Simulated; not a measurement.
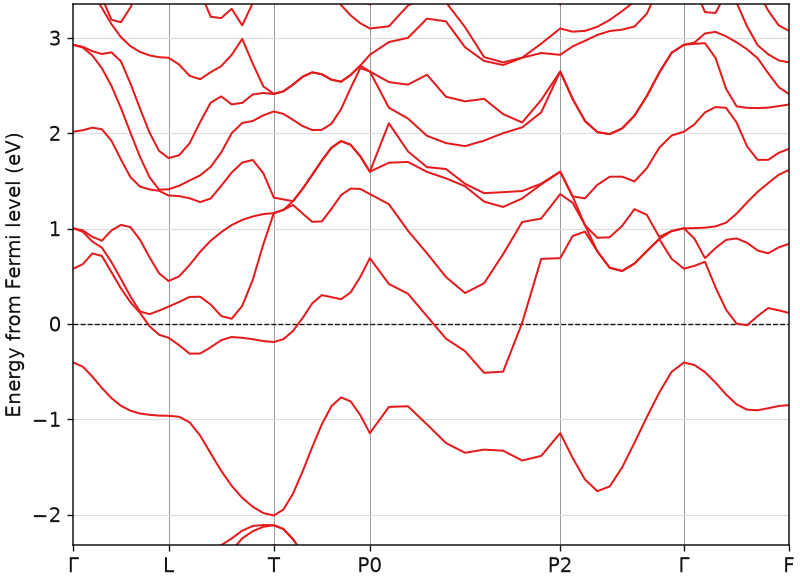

Band structure. Energies are counted from the Fermi level. The path runs straight from each named point to the next.

Which Bravais lattice do the labels of the path belong to?

A rhombohedral lattice: the path Γ–L–T–P0–P2–Γ–F runs through the special points of its Brillouin zone.

System: Tl$_{3}$GeSe$_{3}$, space group R3m (No. 160), 7 atoms in the cell, a structure borrowed from another compound, cell charge −2 e.

DFT with r2SCAN, PAW plane waves, no spin polarisation, 6×6×6 k mesh, 500 eV cutoff.

Is there a gap at the Fermi level?

A metal: 1 band crosses the Fermi level along this path.

The structure was built from a prototype or by substitution, so it need not be a known phase. The atoms aren't at rest in this cell (largest force 2.5 eV/Å), so the relaxed material can differ. The cell carries a charge of -2 e on a uniform background. Spin-orbit coupling is left out, which matters for Tl.

The run behind this (7 atoms in its input) took 4.1 min (wall time) on one thread (processor not recorded). The program was a development build.
